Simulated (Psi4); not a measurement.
# Property calculation, with input and output: C2H4NOSi

- system: C2H4NOSi, multiplicity 2, SMILES C[SiH]N=C=O
- method: PBE0/def2-SVP, UKS (Psi4 1.11)

The geometry comes from this level: PBE0-D4/def2-TZVP.

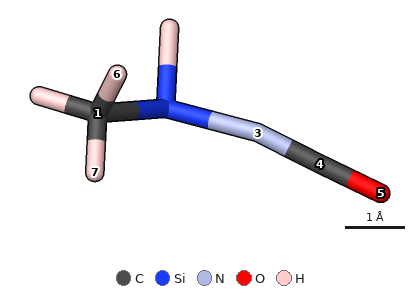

Figure 1. The input geometry (stick view, seen at a tilt; atoms are numbered from 1 in the order of the input).

Input (c2h4nosi.py):
```python
import psi4

psi4.set_memory('1600 MB')
psi4.set_num_threads(1)
psi4.core.set_output_file('run.log', False)

mol = psi4.geometry("""
0 2
C     -0.43614879     1.76972852     2.33059923
Si    -0.03609377     1.35550055    -1.14687479
N      0.27778974    -1.79750749    -1.82660927
C     -0.05234541    -3.82159314    -2.76977158
O     -0.32900132    -5.82243516    -3.64887217
H      1.18107883     0.96489416     3.33612250
H     -2.15069730     0.83639278     2.99634974
H     -0.56351633     3.77680663     2.79566083
H      2.27617512     2.65071884    -2.09854086
units au
symmetry c1
""")

options = {'basis': 'def2-SVP', 'reference': 'uks', 'puream': True, 'scf_type': 'pk', 'dft_radial_points': 35, 'dft_spherical_points': 110, 'maxiter': 100}
psi4.set_options(options)

energy_value, wavefunction = psi4.energy("PBE0", molecule=mol, return_wfn=True)
psi4.oeprop(wavefunction, "DIPOLE", "QUADRUPOLE", "MULLIKEN_CHARGES", "LOWDIN_CHARGES")
print('E =', round(energy_value, 9))
```

Run as:
```bash
python c2h4nosi.py
```

Log:
```
=> Loading Basis Set <=

    Name: DEF2-SVP
    Role: ORBITAL
    Keyword: BASIS

         ---------------------------------------------------------
                                   SCF
                              UKS Reference
                        1 Threads,   1525 MiB Core
         ---------------------------------------------------------

  ==> Geometry <==

    Molecular point group: c1
    Full point group: C1

    Geometry (in Bohr), charge = 0, multiplicity = 2:

       Center              X                  Y                   Z               Mass
    ------------   -----------------  -----------------  -----------------  -----------------
         C           -0.349000364408     2.894140474967     3.658561914658    12.000000000000
         SI           0.051054655592     2.479912504967     0.181087894658    27.976926534650
         N            0.364938165592    -0.673095535033    -0.498646585342    14.003074004430
         C            0.034803015592    -2.697181185033    -1.441808895342    12.000000000000
         O           -0.241852894408    -4.698023205033    -2.320909485342    15.994914619570
         H            1.268227255592     2.089306114967     4.664085184658     1.007825032230
         H           -2.063548874408     1.960804734967     4.324312424658     1.007825032230
         H           -0.476367904408     4.901218584967     4.123623514658     1.007825032230
         H            2.363323545592     3.775130794967    -0.770578175342     1.007825032230

  Running in c1 symmetry.

  Rotational constants: A =      0.54254  B =      0.05916  C =      0.05447 [cm^-1]
  Rotational constants: A =  16264.94459  B =   1773.48555  C =   1633.10888 [MHz]
  Nuclear repulsion =  190.777430640056366

  Charge       = 0
  Multiplicity = 2
  Electrons    = 45
  Nalpha       = 23
  Nbeta        = 22

  ==> Algorithm <==

  SCF Algorithm Type is PK.
  DIIS enabled.
  MOM disabled.
  Fractional occupation disabled.
  Guess Type is SAD.
  Energy threshold   = 1.00e-06
  Density threshold  = 1.00e-06
  Integral threshold = 1.00e-12

  ==> Primary Basis <==

  Basis Set: DEF2-SVP
    Blend: DEF2-SVP
    Number of shells: 44
    Number of basis functions: 94
    Number of Cartesian functions: 99
    Spherical Harmonics?: true
    Max angular momentum: 2

  ==> DFT Potential <==

   => LibXC <=

    Version 7.1.2

   => Composite Functional: PBE0 <=

    PBE0 Hyb-GGA Exchange-Correlation Functional

    Deriv               =              1
    GGA                 =           TRUE
    Meta                =          FALSE

    Exchange Hybrid     =           TRUE
    MP2 Hybrid          =          FALSE

   => Exchange Functionals <=

    0.7500   Perdew, Burke & Ernzerhof

   => Exact (HF) Exchange <=

    0.2500               HF

   => Correlation Functionals <=

    1.0000   Perdew, Burke & Ernzerhof

   => LibXC Density Thresholds  <==

    XC_HYB_GGA_XC_PBEH:  1.00E-15

   => Molecular Quadrature <=

    Radial Scheme          =       TREUTLER
    Pruning Scheme         =           NONE
    Nuclear Scheme         =       TREUTLER

    Blocking Scheme        =         OCTREE
    BS radius alpha        =              1
    Pruning alpha          =              1
    Radial Points          =             35
    Spherical Points       =            110
    Total Points           =          33706
    Total Blocks           =            342
    Max Points             =            256
    Max Functions          =             92
    Weights Tolerance      =       1.00E-15

  ==> Integral Setup <==

  Using in-core PK algorithm.
   Calculation information:
      Number of atoms:                   9
      Number of AO shells:              44
      Number of primitives:             86
      Number of atomic orbitals:        99
      Number of basis functions:        94

      Integral cutoff                 1.00e-12
      Number of threads:                 1

  Performing in-core PK
  Using 19940690 doubles for integral storage.
  We computed 401104 shell quartets total.
  Whereas there are 490545 unique shell quartets.

  ==> DiskJK: Disk-Based J/K Matrices <==

    J tasked:                  Yes
    K tasked:                  Yes
    wK tasked:                  No
    Memory [MiB]:             1073
    Schwarz Cutoff:          1E-12

  Cached 100.0% of DFT collocation blocks in 0.069 [GiB].

  Minimum eigenvalue in the overlap matrix is 3.0765142271E-03.
  Reciprocal condition number of the overlap matrix is 5.8667862263E-04.
    Using symmetric orthogonalization.

  ==> Pre-Iterations <==

  SCF Guess: Superposition of Atomic Densities via on-the-fly atomic UHF (no occupation information).

   -------------------------
    Irrep   Nso     Nmo
   -------------------------
     A         94      94
   -------------------------
    Total      94      94
   -------------------------

  ==> Iterations <==

                        Total Energy        Delta E     RMS |[F,P]|

   @UKS iter SAD:  -496.88585599300046   -4.96886e+02   0.00000e+00
   @UKS iter   1:  -497.16206696157394   -2.76211e-01   8.88727e-03 DIIS/ADIIS
   @UKS iter   2:  -496.98837201525942    1.73695e-01   1.07398e-02 DIIS/ADIIS
   @UKS iter   3:  -497.47742109435421   -4.89049e-01   1.56753e-03 DIIS/ADIIS
   @UKS iter   4:  -497.48485052868551   -7.42943e-03   8.11051e-04 DIIS/ADIIS
   @UKS iter   5:  -497.48707574994370   -2.22522e-03   3.46682e-04 DIIS/ADIIS
   @UKS iter   6:  -497.48749943610579   -4.23686e-04   6.96347e-05 DIIS
   @UKS iter   7:  -497.48752162020776   -2.21841e-05   1.40562e-05 DIIS
   @UKS iter   8:  -497.48752290431491   -1.28411e-06   5.60034e-06 DIIS
   @UKS iter   9:  -497.48752313139880   -2.27084e-07   1.61059e-06 DIIS
   @UKS iter  10:  -497.48752315618862   -2.47898e-08   3.93299e-07 DIIS
  Energy and wave function converged.

  ==> Post-Iterations <==

   Electrons on quadrature grid:
      Nalpha   =   23.0000254264 ; deviation = 2.543e-05
      Nbeta    =   22.0000395177 ; deviation = 3.952e-05
      Ntotal   =   45.0000649441 ; deviation = 6.494e-05

   @Spin Contamination Metric:   1.976166375E-03
   @S^2 Expected:                7.500000000E-01
   @S^2 Observed:                7.519761664E-01
   @S   Expected:                5.000000000E-01
   @S   Observed:                5.000000000E-01

    Orbital Energies [Eh]
    ---------------------

    Alpha Occupied:

       1A    -66.272499     2A    -19.255958     3A    -14.408541
       4A    -10.371294     5A    -10.236495     6A     -5.363293
       7A     -3.703717     8A     -3.700439     9A     -3.697599
      10A     -1.124436    11A     -0.955694    12A     -0.734013
      13A     -0.627071    14A     -0.517052    15A     -0.486483
      16A     -0.484349    17A     -0.459152    18A     -0.436492
      19A     -0.421666    20A     -0.371625    21A     -0.343310
      22A     -0.310638    23A     -0.218248

    Alpha Virtual:

      24A      0.028141    25A      0.038777    26A      0.057307
      27A      0.082041    28A      0.107787    29A      0.122509
      30A      0.135840    31A      0.143254    32A      0.152870
      33A      0.216686    34A      0.334236    35A      0.356206
      36A      0.388379    37A      0.394309    38A      0.401121
      39A      0.461149    40A      0.468673    41A      0.485716
      42A      0.540821    43A      0.549793    44A      0.592994
      45A      0.607502    46A      0.621311    47A      0.627096
      48A      0.672940    49A      0.677739    50A      0.688493
      51A      0.779082    52A      0.833483    53A      0.891433
      54A      0.914047    55A      0.921444    56A      0.942073
      57A      1.041739    58A      1.124094    59A      1.134143
      60A      1.150602    61A      1.236595    62A      1.242375
      63A      1.301238    64A      1.526041    65A      1.540426
      66A      1.549384    67A      1.551057    68A      1.588713
      69A      1.605750    70A      1.658282    71A      1.682498
      72A      1.750755    73A      1.771962    74A      1.858642
      75A      1.963490    76A      1.965752    77A      2.085753
      78A      2.204231    79A      2.225159    80A      2.267070
      81A      2.433483    82A      2.441389    83A      2.565638
      84A      2.606069    85A      2.658439    86A      2.659276
      87A      2.702654    88A      2.779954    89A      2.919985
      90A      2.931909    91A      3.374130    92A      3.437772
      93A      3.470902    94A      3.828585

    Beta Occupied:

       1A    -66.269199     2A    -19.254759     3A    -14.407993
       4A    -10.370588     5A    -10.235603     6A     -5.358760
       7A     -3.698144     8A     -3.695055     9A     -3.692883
      10A     -1.122411    11A     -0.952404    12A     -0.729594
      13A     -0.619859    14A     -0.514706    15A     -0.483390
      16A     -0.479395    17A     -0.449092    18A     -0.430383
      19A     -0.416659    20A     -0.365840    21A     -0.330848
      22A     -0.307924

    Beta Virtual:

      23A     -0.085304    24A      0.039399    25A      0.055554
      26A      0.066198    27A      0.087857    28A      0.118108
      29A      0.127906    30A      0.141697    31A      0.158088
      32A      0.161214    33A      0.228101    34A      0.343113
      35A      0.367722    36A      0.402845    37A      0.414095
      38A      0.418064    39A      0.464610    40A      0.473294
      41A      0.501204    42A      0.557387    43A      0.561295
      44A      0.607865    45A      0.624641    46A      0.632583
      47A      0.649250    48A      0.675049    49A      0.679219
      50A      0.696700    51A      0.784498    52A      0.839085
      53A      0.899613    54A      0.918320    55A      0.928036
      56A      0.945555    57A      1.044001    58A      1.130427
      59A      1.135022    60A      1.153203    61A      1.239927
      62A      1.247041    63A      1.304980    64A      1.527368
      65A      1.544334    66A      1.552713    67A      1.554461
      68A      1.598193    69A      1.607199    70A      1.663784
      71A      1.686457    72A      1.752934    73A      1.773591
      74A      1.861754    75A      1.965706    76A      1.969634
      77A      2.093868    78A      2.205812    79A      2.227430
      80A      2.270664    81A      2.435126    82A      2.443911
      83A      2.566617    84A      2.609394    85A      2.662006
      86A      2.662899    87A      2.704737    88A      2.782006
      89A      2.922309    90A      2.932992    91A      3.375934
      92A      3.438477    93A      3.474134    94A      3.829894

    Final Occupation by Irrep:
              A
    DOCC [    22 ]
    SOCC [     1 ]
    NA   [    23 ]
    NB   [    22 ]

  @UKS Final Energy:  -497.48752315618862

   => Energetics <=

    Nuclear Repulsion Energy =            190.7774306400563660
    One-Electron Energy =               -1061.7713940714506862
    Two-Electron Energy =                 410.1503174057326078
    DFT Exchange-Correlation Energy =     -36.6438771305268247
    Empirical Dispersion Energy =           0.0000000000000000
    VV10 Nonlocal Energy =                  0.0000000000000000
    Total Energy =                       -497.4875231561886153

  UHF NO Occupations:
  HONO-2 :   21  A 1.9998835
  HONO-1 :   22  A 1.9992876
  HONO-0 :   23  A 1.0000000
  LUNO+0 :   24  A 0.0007124
  LUNO+1 :   25  A 0.0001165
  LUNO+2 :   26  A 0.0000841
  LUNO+3 :   27  A 0.0000366

Computation Completed

Properties will be evaluated at   0.000000,   0.000000,   0.000000 [a0]

Properties computed using the SCF density matrix

 Multipole Moments:

 ------------------------------------------------------------------------------------
     Multipole            Electronic (a.u.)      Nuclear  (a.u.)        Total (a.u.)
 ------------------------------------------------------------------------------------

 L = 1.  Multiply by 2.5417464519 to convert [e a0] to [Debye]
 Dipole X            :         -0.5975552            0.5409591           -0.0565961
 Dipole Y            :         -5.5448953            6.3311367            0.7862413
 Dipole Z            :         -5.5506860            6.1193896            0.5687036
 Magnitude           :                                                    0.9720094

 ------------------------------------------------------------------------------------

	total time  =          3 seconds =       0.05 minutes

Properties will be evaluated at   0.000000,   0.000000,   0.000000 [a0]
OEProp: No title given, name of density matrix used for the following properties is 'SCF alpha density'

 Multipole Moments:

 ------------------------------------------------------------------------------------
     Multipole            Electronic (a.u.)      Nuclear  (a.u.)        Total (a.u.)
 ------------------------------------------------------------------------------------

 L = 1.  Multiply by 2.5417464519 to convert [e a0] to [Debye]
 Dipole X            :         -0.5975552            0.5409591           -0.0565961
 Dipole Y            :         -5.5448953            6.3311367            0.7862413
 Dipole Z            :         -5.5506860            6.1193896            0.5687036
 Magnitude           :                                                    0.9720094

 L = 2.  Multiply by 1.3450342976 to convert [e a0^2] to [Debye ang]
 Quadrupole XX       :        -40.7852976           13.8536276          -26.9316700
 Quadrupole XY       :         -8.0911370            7.7099455           -0.3811915
 Quadrupole XZ       :         11.1846186          -11.4097514           -0.2251328
 Quadrupole YY       :       -436.2250229          406.2308279          -29.9941950
 Quadrupole YZ       :       -219.0552155          218.2549528           -0.8002627
 Quadrupole ZZ       :       -222.8139040          196.1273644          -26.6865396
 Traceless XX        :        192.4894439         -191.5503123            0.9391316
 Traceless YY        :       -202.9502814          200.8268879           -2.1233935
 Traceless ZZ        :         10.4608375           -9.2765756            1.1842619

 ------------------------------------------------------------------------------------
  Mulliken Charges: (a.u.)
   Center  Symbol    Alpha    Beta     Spin     Total
       1     C     3.18210  3.16947  0.01264 -0.35157
       2    SI     7.21662  6.35022  0.86640  0.43316
       3     N     3.63934  3.64309 -0.00375 -0.28243
       4     C     2.93101  2.89975  0.03127  0.16924
       5     O     4.09923  4.06099  0.03824 -0.16022
       6     H     0.46559  0.44177  0.02383  0.09264
       7     H     0.45606  0.45728 -0.00122  0.08666
       8     H     0.45767  0.45983 -0.00217  0.08250
       9     H     0.55238  0.51762  0.03476 -0.06999

   Total alpha = 23.00000, Total beta = 22.00000, Total charge = -0.00000

  Lowdin Charges: (a.u.)
   Center  Symbol    Alpha    Beta     Spin     Total
       1     C     3.14912  3.11876  0.03035 -0.26788
       2    SI     7.19552  6.37375  0.82177  0.43073
       3     N     3.62779  3.61448  0.01331 -0.24227
       4     C     2.95743  2.91978  0.03765  0.12279
       5     O     4.06492  4.02735  0.03758 -0.09227
       6     H     0.48725  0.46422  0.02303  0.04854
       7     H     0.47800  0.47581  0.00218  0.04619
       8     H     0.47697  0.47691  0.00006  0.04611
       9     H     0.56301  0.52894  0.03407 -0.09194

  Total alpha = 23.00000, Total beta = 22.00000, Total charge = -0.00000
```

Standard output:
```
E = -497.487523156
```

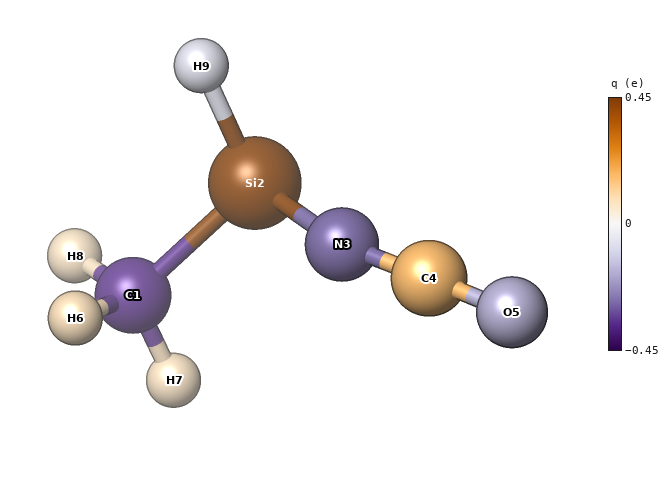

Figure 2. Mulliken charges, as the colour of each atom (ball-and-stick view, seen at a tilt; atoms are numbered from 1 in the order of the input; Mulliken charges depend strongly on the basis). By element: C −0.35 to +0.17, Si +0.43, N −0.28, O −0.16 and H −0.07 to +0.09 e.

Key numbers:

| quantity | value |
| --- | --- |
| outcome | converged |
| total energy | −497.487523 hartree |
| basis functions | 94 |
| ⟨S²⟩ | 0.752 |
| dipole moment | 2.47 D |
| hardware | 1 thread of Intel Xeon (Sapphire Rapids), 16 GiB of memory available, shared host |
| wall time | 4.8 s |
| peak memory | 0.41 GiB |
